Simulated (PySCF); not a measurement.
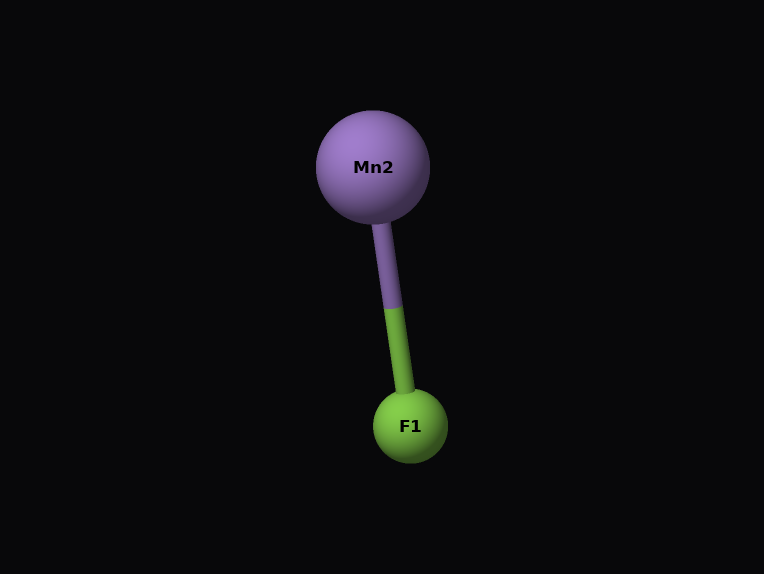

The species is neutral and a spin septet. The geometry was computed by an optimisation with PBE0-D3(BJ)/def2-SVP. No frequency run is at hand to confirm it as a minimum. Other spin states may lie lower. Method: UKS PBE0, IGLO-III on F, def2-TZVP-core on Mn, non-relativistic (PySCF 2.14.0).

Give the isotropic hyperfine couplings (Fermi-contact term alone) of F1, Mn2.

| atom | isotope | a_iso (MHz) |
| --- | --- | --- |
| F1 | 19F | 80.2 |
| Mn2 | 55Mn | 431.1 |

The run may have ended in an electronic state that isn't the lowest.

Run time: the PySCF run behind this (2 atoms in its input) took 34 s of wall time on one thread (processor not recorded).
